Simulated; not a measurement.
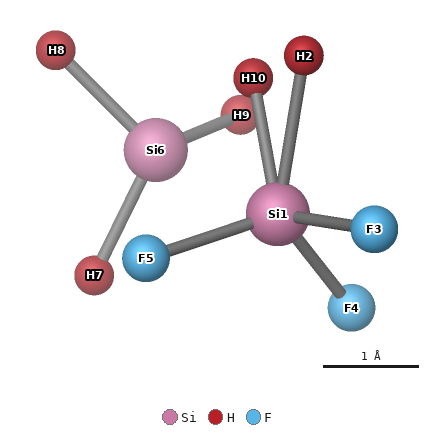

Fig. 1: The starting structure (ball-and-stick view, seen at a tilt; atoms are numbered from 1 in the order of the input).

Molecular dynamics of Si2H5F3 (part 1 of 2)

Si2H5F3, computed with RKS PBE0-D4/def2-SVP.

It belongs to a series of runs on one base structure; here: dynamics from the highest image of the converged band. Figures and captions count atoms from 1; the log counts them from 0 in places.

## The input
```yaml
crystal:
  periodic: [false, false, false]
  atoms:
    - { symbol: Si, position_ang: [-0.182664, -0.050832, 0.036817] }
    - { symbol: H, position_ang: [0.391138, 0.155086, 1.642092] }
    - { symbol: F, position_ang: [1.38775, 0.124897, -0.31055] }
    - { symbol: F, position_ang: [-0.745672, 1.069175, -0.98703] }
    - { symbol: F, position_ang: [-0.398695, -1.612033, -0.282774] }
    - { symbol: Si, position_ang: [-2.558492, 0.042895, 0.969856] }
    - { symbol: H, position_ang: [-3.258048, -0.47179, -0.244524] }
    - { symbol: H, position_ang: [-2.85649, -0.849756, 2.134531] }
    - { symbol: H, position_ang: [-3.012865, 1.431842, 1.28162] }
    - { symbol: H, position_ang: [-0.662662, 0.160516, 1.517464] }
basis:
  gaussian: { orbitals: def2-SVP }
hamiltonian:
  xc: pbe0
  dispersion: d4
md:
  timestep: 0.5
  n_steps: 112
  ensemble: nve
  temperature: 100.0
  initial_velocities: maxwell_boltzmann
  seed: 7369
```

Machine: 2 threads of Arm Neoverse V1, 24 GiB of memory available, shared host.

Command:
```bash
dft run input.yaml --threads 2 --pin off --max-ram 3072MiB --backend cpu --events-out ev --progress --plain --runs-dir out
```

## The program's output
```
Engine: dft, aarch64-unknown-linux-gnu
Functional definition: PBE0
  parameter a = 0.25
  parameter kappa = 0.804
  parameter beta = 0.06672455060314922
  exchange = (1 - a)*pbe_x(kappa = kappa, mu = beta*pi^2/3) + a*exact_x
  correlation = pbe_c(beta = beta)
1032 factors; integrals over basis functions are off by at most 4.1e-4 eV
mean field evaluation 1: about -23959.2891 eV, gradient 4.6e1 eV
mean field evaluation 2: about -23955.5603 eV, gradient 6.8e1 eV
mean field evaluation 4: about -23962.5399 eV, gradient 1.2e0 eV
mean field evaluation 8: about -23962.5450 eV, gradient 1.2e-2 eV
mean field -23962.54496467 eV, -880.6072850552 hartree, gradient 1.9e-5 eV, S^2 0.000000; 0 other end points of the search recorded, 0 dependent functions left out
the calculation of the forces begins
reference -23962.54499003 eV, -880.6072859873 hartree; 30, 30 occupied and 73, 73 virtual orbitals, 1032 factors
md step     0: t =     0.00 fs  T =   100.0 K  F+E_penalty+E_count = -23962.71634503 eV  E_kin = 0.103408 eV  conserved = -23962.61293703 eV  (25 SCF iters)
these checks for a lower state are left out or cut short: starts, cluster_reference, orbital_swaps, neighbouring_geometries, increment
1032 factors; integrals over basis functions are off by at most 4.1e-4 eV
mean field evaluation 16: about -23962.5421 eV, gradient 3.6e-1 eV
mean field -23962.54430482 eV, -880.6072608064 hartree, gradient 1.3e-5 eV, S^2 0.000000; 0 other end points of the search recorded, 0 dependent functions left out
the calculation of the forces begins
reference -23962.54433017 eV, -880.6072617380 hartree; 30, 30 occupied and 73, 73 virtual orbitals, 1032 factors
md step     1: t =     0.50 fs  T =    99.3 K  F+E_penalty+E_count = -23962.71562455 eV  E_kin = 0.102691 eV  conserved = -23962.61293349 eV  (23 SCF iters)
[... from here on the SCF iterations and repeated set-up lines of each step are left out, up to the last step ...]
md step     2: t =     1.00 fs  T =    97.4 K  F+E_penalty+E_count = -23962.71359984 eV  E_kin = 0.100677 eV  conserved = -23962.61292249 eV  (24 SCF iters)
md step     3: t =     1.50 fs  T =    94.3 K  F+E_penalty+E_count = -23962.71044722 eV  E_kin = 0.097542 eV  conserved = -23962.61290543 eV  (23 SCF iters)
md step     4: t =     2.00 fs  T =    90.5 K  F+E_penalty+E_count = -23962.70643826 eV  E_kin = 0.093554 eV  conserved = -23962.61288463 eV  (24 SCF iters)
md step     5: t =     2.50 fs  T =    86.1 K  F+E_penalty+E_count = -23962.70190534 eV  E_kin = 0.089043 eV  conserved = -23962.61286247 eV  (23 SCF iters)
md step     6: t =     3.00 fs  T =    81.6 K  F+E_penalty+E_count = -23962.69720257 eV  E_kin = 0.084361 eV  conserved = -23962.61284171 eV  (24 SCF iters)
md step     7: t =     3.50 fs  T =    77.2 K  F+E_penalty+E_count = -23962.69266480 eV  E_kin = 0.079841 eV  conserved = -23962.61282408 eV  (23 SCF iters)
md step     8: t =     4.00 fs  T =    73.3 K  F+E_penalty+E_count = -23962.68857437 eV  E_kin = 0.075763 eV  conserved = -23962.61281137 eV  (23 SCF iters)
md step     9: t =     4.50 fs  T =    69.9 K  F+E_penalty+E_count = -23962.68513559 eV  E_kin = 0.072331 eV  conserved = -23962.61280429 eV  (23 SCF iters)
md step    10: t =     5.00 fs  T =    67.4 K  F+E_penalty+E_count = -23962.68246360 eV  E_kin = 0.069661 eV  conserved = -23962.61280264 eV  (23 SCF iters)
md step    11: t =     5.50 fs  T =    65.5 K  F+E_penalty+E_count = -23962.68058775 eV  E_kin = 0.067782 eV  conserved = -23962.61280529 eV  (24 SCF iters)
md step    12: t =     6.00 fs  T =    64.5 K  F+E_penalty+E_count = -23962.67946967 eV  E_kin = 0.066659 eV  conserved = -23962.61281058 eV  (23 SCF iters)
md step    13: t =     6.50 fs  T =    64.0 K  F+E_penalty+E_count = -23962.67903260 eV  E_kin = 0.066217 eV  conserved = -23962.61281560 eV  (22 SCF iters)
md step    14: t =     7.00 fs  T =    64.2 K  F+E_penalty+E_count = -23962.67920195 eV  E_kin = 0.066384 eV  conserved = -23962.61281780 eV  (23 SCF iters)
md step    15: t =     7.50 fs  T =    64.9 K  F+E_penalty+E_count = -23962.67994806 eV  E_kin = 0.067134 eV  conserved = -23962.61281415 eV  (22 SCF iters)
md step    16: t =     8.00 fs  T =    66.3 K  F+E_penalty+E_count = -23962.68133110 eV  E_kin = 0.068528 eV  conserved = -23962.61280268 eV  (22 SCF iters)
md step    17: t =     8.50 fs  T =    68.4 K  F+E_penalty+E_count = -23962.68353843 eV  E_kin = 0.070757 eV  conserved = -23962.61278136 eV  (25 SCF iters)
md step    18: t =     9.00 fs  T =    71.7 K  F+E_penalty+E_count = -23962.68691488 eV  E_kin = 0.074166 eV  conserved = -23962.61274910 eV  (26 SCF iters)
md step    19: t =     9.50 fs  T =    76.7 K  F+E_penalty+E_count = -23962.69197979 eV  E_kin = 0.079274 eV  conserved = -23962.61270562 eV  (26 SCF iters)
md step    20: t =    10.00 fs  T =    83.9 K  F+E_penalty+E_count = -23962.69943129 eV  E_kin = 0.086779 eV  conserved = -23962.61265181 eV  (26 SCF iters)
md step    21: t =    10.50 fs  T =    94.3 K  F+E_penalty+E_count = -23962.71013716 eV  E_kin = 0.097548 eV  conserved = -23962.61258917 eV  (24 SCF iters)
md step    22: t =    11.00 fs  T =   108.9 K  F+E_penalty+E_count = -23962.72511539 eV  E_kin = 0.112597 eV  conserved = -23962.61251873 eV  (24 SCF iters)
md step    23: t =    11.50 fs  T =   128.7 K  F+E_penalty+E_count = -23962.74551165 eV  E_kin = 0.133068 eV  conserved = -23962.61244379 eV  (24 SCF iters)
md step    24: t =    12.00 fs  T =   154.9 K  F+E_penalty+E_count = -23962.77256499 eV  E_kin = 0.160198 eV  conserved = -23962.61236711 eV  (24 SCF iters)
md step    25: t =    12.50 fs  T =   188.8 K  F+E_penalty+E_count = -23962.80756784 eV  E_kin = 0.195273 eV  conserved = -23962.61229462 eV  (24 SCF iters)
md step    26: t =    13.00 fs  T =   231.7 K  F+E_penalty+E_count = -23962.85179422 eV  E_kin = 0.239558 eV  conserved = -23962.61223578 eV  (24 SCF iters)
md step    27: t =    13.50 fs  T =   284.5 K  F+E_penalty+E_count = -23962.90637125 eV  E_kin = 0.294163 eV  conserved = -23962.61220802 eV  (24 SCF iters)
md step    28: t =    14.00 fs  T =   347.9 K  F+E_penalty+E_count = -23962.97204118 eV  E_kin = 0.359799 eV  conserved = -23962.61224175 eV  (24 SCF iters)
md step    29: t =    14.50 fs  T =   422.0 K  F+E_penalty+E_count = -23963.04874869 eV  E_kin = 0.436366 eV  conserved = -23962.61238286 eV  (24 SCF iters)
md step    30: t =    15.00 fs  T =   505.1 K  F+E_penalty+E_count = -23963.13500489 eV  E_kin = 0.522310 eV  conserved = -23962.61269483 eV  (24 SCF iters, 3 dispersion substeps)
md step    31: t =    15.50 fs  T =   593.6 K  F+E_penalty+E_count = -23963.22702897 eV  E_kin = 0.613781 eV  conserved = -23962.61324830 eV  (24 SCF iters, 3 dispersion substeps)
md step    32: t =    16.00 fs  T =   680.5 K  F+E_penalty+E_count = -23963.31783215 eV  E_kin = 0.703740 eV  conserved = -23962.61409170 eV  (24 SCF iters, 3 dispersion substeps)
md step    33: t =    16.50 fs  T =   755.8 K  F+E_penalty+E_count = -23963.39671431 eV  E_kin = 0.781530 eV  conserved = -23962.61518443 eV  (24 SCF iters, 3 dispersion substeps)
md step    34: t =    17.00 fs  T =   806.3 K  F+E_penalty+E_count = -23963.45012713 eV  E_kin = 0.833817 eV  conserved = -23962.61631060 eV  (24 SCF iters, 3 dispersion substeps)
md step    35: t =    17.50 fs  T =   820.1 K  F+E_penalty+E_count = -23963.46509419 eV  E_kin = 0.848066 eV  conserved = -23962.61702854 eV  (24 SCF iters, 3 dispersion substeps)
md step    36: t =    18.00 fs  T =   792.0 K  F+E_penalty+E_count = -23963.43577708 eV  E_kin = 0.819019 eV  conserved = -23962.61675801 eV  (24 SCF iters, 3 dispersion substeps)
md step    37: t =    18.50 fs  T =   731.4 K  F+E_penalty+E_count = -23963.37151136 eV  E_kin = 0.756348 eV  conserved = -23962.61516329 eV  (24 SCF iters, 3 dispersion substeps)
md step    38: t =    19.00 fs  T =   665.4 K  F+E_penalty+E_count = -23963.30076231 eV  E_kin = 0.688115 eV  conserved = -23962.61264748 eV  (24 SCF iters, 3 dispersion substeps)
md step    39: t =    19.50 fs  T =   632.0 K  F+E_penalty+E_count = -23963.26405831 eV  E_kin = 0.653566 eV  conserved = -23962.61049253 eV  (23 SCF iters, 3 dispersion substeps)
md step    40: t =    20.00 fs  T =   662.1 K  F+E_penalty+E_count = -23963.29476909 eV  E_kin = 0.684672 eV  conserved = -23962.61009715 eV  (23 SCF iters, 3 dispersion substeps)
md step    41: t =    20.50 fs  T =   761.3 K  F+E_penalty+E_count = -23963.39900374 eV  E_kin = 0.787224 eV  conserved = -23962.61178015 eV  (24 SCF iters, 3 dispersion substeps)
md step    42: t =    21.00 fs  T =   905.8 K  F+E_penalty+E_count = -23963.55119234 eV  E_kin = 0.936703 eV  conserved = -23962.61448907 eV  (24 SCF iters, 3 dispersion substeps)
md step    43: t =    21.50 fs  T =  1056.5 K  F+E_penalty+E_count = -23963.70930432 eV  E_kin = 1.092534 eV  conserved = -23962.61676985 eV  (24 SCF iters, 3 dispersion substeps)
md step    44: t =    22.00 fs  T =  1178.5 K  F+E_penalty+E_count = -23963.83642454 eV  E_kin = 1.218617 eV  conserved = -23962.61780759 eV  (24 SCF iters, 3 dispersion substeps)
md step    45: t =    22.50 fs  T =  1253.5 K  F+E_penalty+E_count = -23963.91378832 eV  E_kin = 1.296182 eV  conserved = -23962.61760628 eV  (24 SCF iters, 3 dispersion substeps)
md step    46: t =    23.00 fs  T =  1281.5 K  F+E_penalty+E_count = -23963.94178640 eV  E_kin = 1.325190 eV  conserved = -23962.61659617 eV  (24 SCF iters, 3 dispersion substeps)
md step    47: t =    23.50 fs  T =  1275.3 K  F+E_penalty+E_count = -23963.93405126 eV  E_kin = 1.318802 eV  conserved = -23962.61524878 eV  (24 SCF iters, 3 dispersion substeps)
md step    48: t =    24.00 fs  T =  1253.6 K  F+E_penalty+E_count = -23963.91024566 eV  E_kin = 1.296309 eV  conserved = -23962.61393627 eV  (24 SCF iters, 3 dispersion substeps)
md step    49: t =    24.50 fs  T =  1235.0 K  F+E_penalty+E_count = -23963.89002442 eV  E_kin = 1.277093 eV  conserved = -23962.61293172 eV  (24 SCF iters, 3 dispersion substeps)
md step    50: t =    25.00 fs  T =  1234.1 K  F+E_penalty+E_count = -23963.88857622 eV  E_kin = 1.276182 eV  conserved = -23962.61239388 eV  (28 SCF iters, 3 dispersion substeps)
md step    51: t =    25.50 fs  T =  1258.7 K  F+E_penalty+E_count = -23963.91398915 eV  E_kin = 1.301642 eV  conserved = -23962.61234733 eV  (29 SCF iters, 3 dispersion substeps)
md step    52: t =    26.00 fs  T =  1309.4 K  F+E_penalty+E_count = -23963.96675161 eV  E_kin = 1.354069 eV  conserved = -23962.61268252 eV  (28 SCF iters, 3 dispersion substeps)
md step    53: t =    26.50 fs  T =  1381.0 K  F+E_penalty+E_count = -23964.04128330 eV  E_kin = 1.428062 eV  conserved = -23962.61322106 eV  (28 SCF iters, 3 dispersion substeps)
md step    54: t =    27.00 fs  T =  1464.9 K  F+E_penalty+E_count = -23964.12858648 eV  E_kin = 1.514790 eV  conserved = -23962.61379650 eV  (28 SCF iters, 3 dispersion substeps)
md step    55: t =    27.50 fs  T =  1551.6 K  F+E_penalty+E_count = -23964.21881715 eV  E_kin = 1.604508 eV  conserved = -23962.61430893 eV  (28 SCF iters, 3 dispersion substeps)
md step    56: t =    28.00 fs  T =  1632.6 K  F+E_penalty+E_count = -23964.30298103 eV  E_kin = 1.688260 eV  conserved = -23962.61472107 eV  (27 SCF iters, 3 dispersion substeps)
md step    57: t =    28.50 fs  T =  1700.8 K  F+E_penalty+E_count = -23964.37376077 eV  E_kin = 1.758750 eV  conserved = -23962.61501096 eV  (27 SCF iters, 3 dispersion substeps)
md step    58: t =    29.00 fs  T =  1751.3 K  F+E_penalty+E_count = -23964.42607615 eV  E_kin = 1.810948 eV  conserved = -23962.61512835 eV  (27 SCF iters, 3 dispersion substeps)
md step    59: t =    29.50 fs  T =  1782.3 K  F+E_penalty+E_count = -23964.45799313 eV  E_kin = 1.843010 eV  conserved = -23962.61498272 eV  (27 SCF iters, 3 dispersion substeps)
md step    60: t =    30.00 fs  T =  1796.4 K  F+E_penalty+E_count = -23964.47209355 eV  E_kin = 1.857602 eV  conserved = -23962.61449195 eV  (27 SCF iters, 3 dispersion substeps)
md step    61: t =    30.50 fs  T =  1801.5 K  F+E_penalty+E_count = -23964.47652627 eV  E_kin = 1.862846 eV  conserved = -23962.61367993 eV  (26 SCF iters, 3 dispersion substeps)
md step    62: t =    31.00 fs  T =  1809.8 K  F+E_penalty+E_count = -23964.48421514 eV  E_kin = 1.871458 eV  conserved = -23962.61275690 eV  (26 SCF iters, 3 dispersion substeps)
md step    63: t =    31.50 fs  T =  1834.7 K  F+E_penalty+E_count = -23964.50929983 eV  E_kin = 1.897210 eV  conserved = -23962.61208987 eV  (28 SCF iters, 3 dispersion substeps)
md step    64: t =    32.00 fs  T =  1885.4 K  F+E_penalty+E_count = -23964.56172974 eV  E_kin = 1.949684 eV  conserved = -23962.61204554 eV  (27 SCF iters, 3 dispersion substeps)
md step    65: t =    32.50 fs  T =  1962.5 K  F+E_penalty+E_count = -23964.64212139 eV  E_kin = 2.029362 eV  conserved = -23962.61275951 eV  (28 SCF iters, 3 dispersion substeps)
md step    66: t =    33.00 fs  T =  2055.7 K  F+E_penalty+E_count = -23964.73981879 eV  E_kin = 2.125806 eV  conserved = -23962.61401290 eV  (27 SCF iters, 3 dispersion substeps)
md step    67: t =    33.50 fs  T =  2147.5 K  F+E_penalty+E_count = -23964.83604842 eV  E_kin = 2.220708 eV  conserved = -23962.61534005 eV  (27 SCF iters, 3 dispersion substeps)
md step    68: t =    34.00 fs  T =  2218.9 K  F+E_penalty+E_count = -23964.91081856 eV  E_kin = 2.294556 eV  conserved = -23962.61626299 eV  (27 SCF iters, 3 dispersion substeps)
md step    69: t =    34.50 fs  T =  2256.8 K  F+E_penalty+E_count = -23964.95018600 eV  E_kin = 2.333715 eV  conserved = -23962.61647115 eV  (27 SCF iters, 3 dispersion substeps)
md step    70: t =    35.00 fs  T =  2258.2 K  F+E_penalty+E_count = -23964.95104670 eV  E_kin = 2.335143 eV  conserved = -23962.61590389 eV  (27 SCF iters, 3 dispersion substeps)
md step    71: t =    35.50 fs  T =  2231.3 K  F+E_penalty+E_count = -23964.92209938 eV  E_kin = 2.307340 eV  conserved = -23962.61475901 eV  (27 SCF iters, 3 dispersion substeps)
md step    72: t =    36.00 fs  T =  2192.6 K  F+E_penalty+E_count = -23964.88079531 eV  E_kin = 2.267350 eV  conserved = -23962.61344569 eV  (28 SCF iters, 3 dispersion substeps)
md step    73: t =    36.50 fs  T =  2161.0 K  F+E_penalty+E_count = -23964.84705303 eV  E_kin = 2.234600 eV  conserved = -23962.61245334 eV  (27 SCF iters, 3 dispersion substeps)
md step    74: t =    37.00 fs  T =  2150.5 K  F+E_penalty+E_count = -23964.83588093 eV  E_kin = 2.223759 eV  conserved = -23962.61212235 eV  (28 SCF iters, 3 dispersion substeps)
md step    75: t =    37.50 fs  T =  2166.0 K  F+E_penalty+E_count = -23964.85224501 eV  E_kin = 2.239776 eV  conserved = -23962.61246878 eV  (28 SCF iters, 3 dispersion substeps)
md step    76: t =    38.00 fs  T =  2202.5 K  F+E_penalty+E_count = -23964.89073376 eV  E_kin = 2.277531 eV  conserved = -23962.61320272 eV  (27 SCF iters, 3 dispersion substeps)
md step    77: t =    38.50 fs  T =  2249.2 K  F+E_penalty+E_count = -23964.93975897 eV  E_kin = 2.325826 eV  conserved = -23962.61393313 eV  (27 SCF iters, 3 dispersion substeps)
md step    78: t =    39.00 fs  T =  2294.8 K  F+E_penalty+E_count = -23964.98738537 eV  E_kin = 2.373002 eV  conserved = -23962.61438358 eV  (28 SCF iters, 3 dispersion substeps)
md step    79: t =    39.50 fs  T =  2331.7 K  F+E_penalty+E_count = -23965.02563140 eV  E_kin = 2.411152 eV  conserved = -23962.61447940 eV  (27 SCF iters, 3 dispersion substeps)
md step    80: t =    40.00 fs  T =  2357.2 K  F+E_penalty+E_count = -23965.05185905 eV  E_kin = 2.437557 eV  conserved = -23962.61430190 eV  (28 SCF iters, 3 dispersion substeps)
md step    81: t =    40.50 fs  T =  2372.9 K  F+E_penalty+E_count = -23965.06777950 eV  E_kin = 2.453786 eV  conserved = -23962.61399328 eV  (25 SCF iters, 3 dispersion substeps)
md step    82: t =    41.00 fs  T =  2382.5 K  F+E_penalty+E_count = -23965.07739241 eV  E_kin = 2.463706 eV  conserved = -23962.61368593 eV  (27 SCF iters, 3 dispersion substeps)
md step    83: t =    41.50 fs  T =  2390.0 K  F+E_penalty+E_count = -23965.08494632 eV  E_kin = 2.471471 eV  conserved = -23962.61347580 eV  (28 SCF iters, 3 dispersion substeps)
md step    84: t =    42.00 fs  T =  2398.3 K  F+E_penalty+E_count = -23965.09344312 eV  E_kin = 2.480029 eV  conserved = -23962.61341415 eV  (27 SCF iters, 3 dispersion substeps)
md step    85: t =    42.50 fs  T =  2408.2 K  F+E_penalty+E_count = -23965.10381611 eV  E_kin = 2.490302 eV  conserved = -23962.61351410 eV  (28 SCF iters, 3 dispersion substeps)
md step    86: t =    43.00 fs  T =  2418.5 K  F+E_penalty+E_count = -23965.11471908 eV  E_kin = 2.500966 eV  conserved = -23962.61375322 eV  (28 SCF iters, 3 dispersion substeps)
md step    87: t =    43.50 fs  T =  2426.1 K  F+E_penalty+E_count = -23965.12289461 eV  E_kin = 2.508824 eV  conserved = -23962.61407020 eV  (28 SCF iters, 3 dispersion substeps)
md step    88: t =    44.00 fs  T =  2427.1 K  F+E_penalty+E_count = -23965.12415585 eV  E_kin = 2.509797 eV  conserved = -23962.61435856 eV  (28 SCF iters, 3 dispersion substeps)
md step    89: t =    44.50 fs  T =  2418.1 K  F+E_penalty+E_count = -23965.11500520 eV  E_kin = 2.500521 eV  conserved = -23962.61448456 eV  (28 SCF iters, 3 dispersion substeps)
md step    90: t =    45.00 fs  T =  2398.6 K  F+E_penalty+E_count = -23965.09464179 eV  E_kin = 2.480319 eV  conserved = -23962.61432302 eV  (27 SCF iters, 3 dispersion substeps)
md step    91: t =    45.50 fs  T =  2372.0 K  F+E_penalty+E_count = -23965.06669355 eV  E_kin = 2.452851 eV  conserved = -23962.61384303 eV  (28 SCF iters, 3 dispersion substeps)
md step    92: t =    46.00 fs  T =  2346.3 K  F+E_penalty+E_count = -23965.03946692 eV  E_kin = 2.426278 eV  conserved = -23962.61318879 eV  (27 SCF iters, 3 dispersion substeps)
md step    93: t =    46.50 fs  T =  2331.5 K  F+E_penalty+E_count = -23965.02359210 eV  E_kin = 2.410910 eV  conserved = -23962.61268205 eV  (27 SCF iters, 3 dispersion substeps)
md step    94: t =    47.00 fs  T =  2334.9 K  F+E_penalty+E_count = -23965.02717250 eV  E_kin = 2.414498 eV  conserved = -23962.61267478 eV  (27 SCF iters, 3 dispersion substeps)
md step    95: t =    47.50 fs  T =  2357.0 K  F+E_penalty+E_count = -23965.05065373 eV  E_kin = 2.437346 eV  conserved = -23962.61330778 eV  (27 SCF iters, 3 dispersion substeps)
md step    96: t =    48.00 fs  T =  2389.1 K  F+E_penalty+E_count = -23965.08485820 eV  E_kin = 2.470492 eV  conserved = -23962.61436624 eV  (27 SCF iters, 3 dispersion substeps)
md step    97: t =    48.50 fs  T =  2416.5 K  F+E_penalty+E_count = -23965.11423479 eV  E_kin = 2.498870 eV  conserved = -23962.61536448 eV  (28 SCF iters, 3 dispersion substeps)
md step    98: t =    49.00 fs  T =  2425.5 K  F+E_penalty+E_count = -23965.12403199 eV  E_kin = 2.508202 eV  conserved = -23962.61583019 eV  (28 SCF iters, 3 dispersion substeps)
md step    99: t =    49.50 fs  T =  2409.7 K  F+E_penalty+E_count = -23965.10737212 eV  E_kin = 2.491838 eV  conserved = -23962.61553458 eV  (28 SCF iters, 3 dispersion substeps)
md step   100: t =    50.00 fs  T =  2372.9 K  F+E_penalty+E_count = -23965.06844619 eV  E_kin = 2.453780 eV  conserved = -23962.61466573 eV  (24 SCF iters, 3 dispersion substeps)
md step   101: t =    50.50 fs  T =  2327.0 K  F+E_penalty+E_count = -23965.01996216 eV  E_kin = 2.406306 eV  conserved = -23962.61365575 eV  (27 SCF iters, 3 dispersion substeps)
md step   102: t =    51.00 fs  T =  2285.7 K  F+E_penalty+E_count = -23964.97657736 eV  E_kin = 2.363585 eV  conserved = -23962.61299196 eV  (28 SCF iters, 3 dispersion substeps)
md step   103: t =    51.50 fs  T =  2258.0 K  F+E_penalty+E_count = -23964.94781354 eV  E_kin = 2.334902 eV  conserved = -23962.61291156 eV  (28 SCF iters, 3 dispersion substeps)
md step   104: t =    52.00 fs  T =  2244.7 K  F+E_penalty+E_count = -23964.93449262 eV  E_kin = 2.321181 eV  conserved = -23962.61331149 eV  (27 SCF iters, 3 dispersion substeps)
md step   105: t =    52.50 fs  T =  2239.9 K  F+E_penalty+E_count = -23964.93013856 eV  E_kin = 2.316268 eV  conserved = -23962.61387042 eV  (27 SCF iters, 3 dispersion substeps)
md step   106: t =    53.00 fs  T =  2235.2 K  F+E_penalty+E_count = -23964.92563977 eV  E_kin = 2.311362 eV  conserved = -23962.61427762 eV  (27 SCF iters, 3 dispersion substeps)
md step   107: t =    53.50 fs  T =  2223.8 K  F+E_penalty+E_count = -23964.91392707 eV  E_kin = 2.299547 eV  conserved = -23962.61437961 eV  (27 SCF iters, 3 dispersion substeps)
md step   108: t =    54.00 fs  T =  2203.2 K  F+E_penalty+E_count = -23964.89243545 eV  E_kin = 2.278243 eV  conserved = -23962.61419207 eV  (27 SCF iters, 3 dispersion substeps)
```
